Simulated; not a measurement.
# C$_{3}$H$_{11}$HfNO$_{3}$: what the fields show

```yaml
atoms:
  - { symbol: C, position_ang: [2.2783, 0.1399, -0.8004] }
  - { symbol: C, position_ang: [1.3535, -0.3586, 0.3007] }
  - { symbol: N, position_ang: [-0.0326, -0.4995, -0.0987] }
  - { symbol: C, position_ang: [-0.2784, -1.5976, -1.0013] }
  - { symbol: Hf, position_ang: [-1.4166, 0.7908, 0.6515] }
  - { symbol: O, position_ang: [-0.5795, 2.5453, 0.6863] }
  - { symbol: O, position_ang: [-2.9744, 0.6464, -0.4927] }
  - { symbol: O, position_ang: [-1.8824, 0.2896, 2.4745] }
  - { symbol: H, position_ang: [1.9464, 1.1168, -1.1595] }
  - { symbol: H, position_ang: [3.3018, 0.2382, -0.4291] }
  - { symbol: H, position_ang: [2.2997, -0.5470, -1.6491] }
  - { symbol: H, position_ang: [1.7273, -1.3197, 0.6889] }
  - { symbol: H, position_ang: [1.4104, 0.3448, 1.1423] }
  - { symbol: H, position_ang: [0.0424, -2.5562, -0.5658] }
  - { symbol: H, position_ang: [0.2431, -1.4839, -1.9612] }
  - { symbol: H, position_ang: [-1.3452, -1.6743, -1.2247] }
  - { symbol: H, position_ang: [-0.4509, 3.4144, 1.0509] }
  - { symbol: H, position_ang: [-3.8525, 0.8491, -0.7967] }
  - { symbol: H, position_ang: [-1.7903, -0.3385, 3.1841] }
```

Geometry: PBE0-D4/def2-TZVP; core potentials replace the inner electrons of Hf.

Level of theory: RKS PBE0-D4/def2-TZVPP.

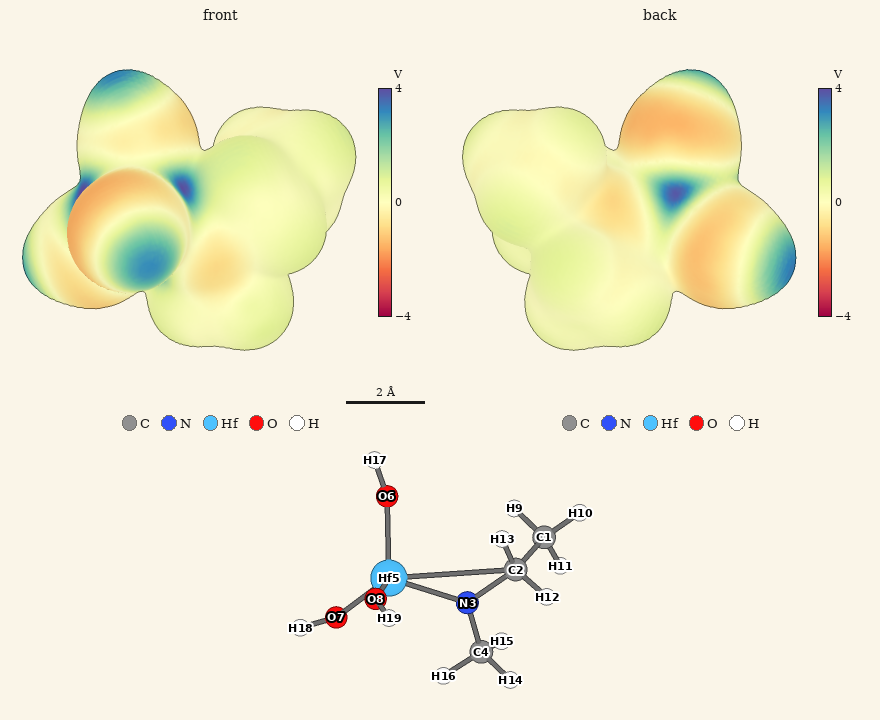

Figure 1. The electrostatic potential painted on the density surface at 0.004 e/bohr³, seen from the front and from behind; the colour scale runs from red (negative) to blue (positive). The bare structure is drawn below in the same view.

Describe the electrostatic potential map.

The most negative region (about −1.5 V, or −35 kcal/mol for a unit charge) lies over O8, the most positive (about +3.8 V, or +88 kcal/mol for a unit charge) over Hf5. O8 is a likely acceptor of a hydrogen bond.

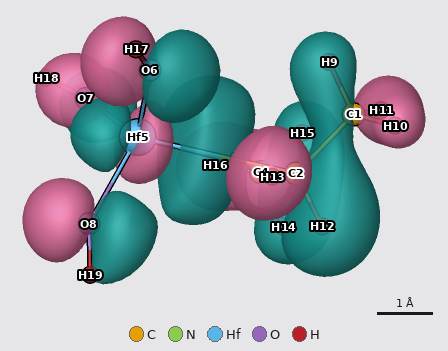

Figure 2. The HOMO−1 at ±0.06 Å⁻³ᐟ² (teal and pink are the two phases), seen from one side.

What is the character of this orbital?

By Hirshfeld shares it lies mainly on N3 (about 25 %), Hf5 (about 10 %), C2 (about 10 %), O6 (about 10 %), C4 (about 10 %) and O8 (about 5 %). Its energy is −8.31 eV.

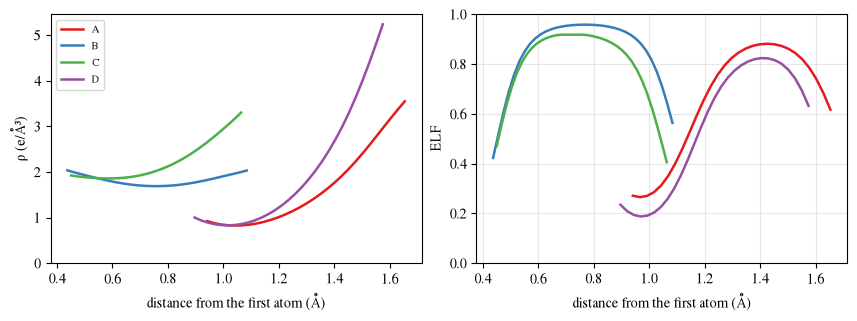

Figure 3. Electron density and electron localisation function along straight lines between neighbouring atoms. The curves leave out the atomic cores.

Which curve belongs to which contact (C–C, C–N, Hf–N and Hf–O)? The first atom named is at distance zero.

Curve A: Hf–N (2.04 Å): the density is about 0.83 e/Å³ at the midpoint; the ELF peaks at about 0.90 in the valence shell of N, 0.6 Å from its nucleus, and is about 0.30 at the midpoint. Curve B: C–C (1.52 Å): ρ is about 1.7 e/Å³ halfway; the ELF peaks at about 0.95 between the atoms (a covalent bond). Curve C: C–N (1.44 Å): the density is about 2 e/Å³ at the midpoint; the ELF peaks at about 0.90 between the atoms: localised, covalent bonding. Curve D: Hf–O (1.94 Å): ρ is about 0.85 e/Å³ halfway; the ELF peaks at about 0.80 in the valence shell of O, 0.5 Å from its nucleus, and drops to about 0.20 between the two atoms.

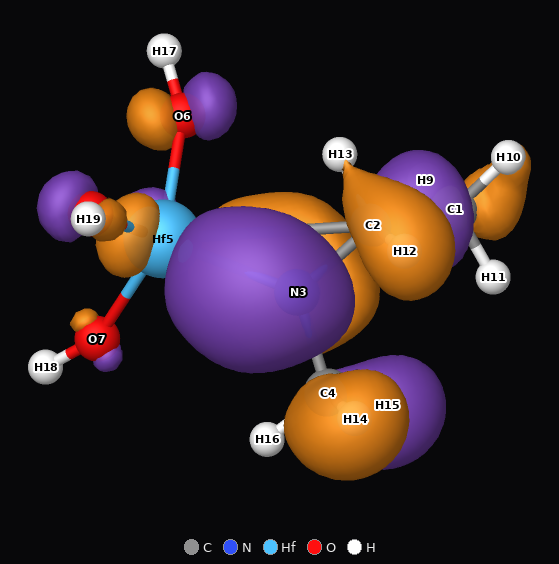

Figure 4. The HOMO at ±0.08 Å⁻³ᐟ² (orange and purple are the two phases), seen across its widest extent.

What is the character of this orbital?

Its weight (Hirshfeld) is mainly on N3 (about 50 %), Hf5 (about 10 %), C4 (about 10 %) and C2 (about 5 %). Its energy is −6.03 eV.

The PBE0-D4/def2-TZVPP single point behind this (19 atoms in its input) took 3.4 s of wall time on one NVIDIA H100 GPU, with 4 threads of AMD EPYC 7R13. Launch command: `dft run in.yaml --threads 4 --pin off --events-out ev --progress --plain --max-ram 41984MiB --backend cuda --devices 0, --max-vram 37GiB`. The host and GPU were shared, and the program was a development build.
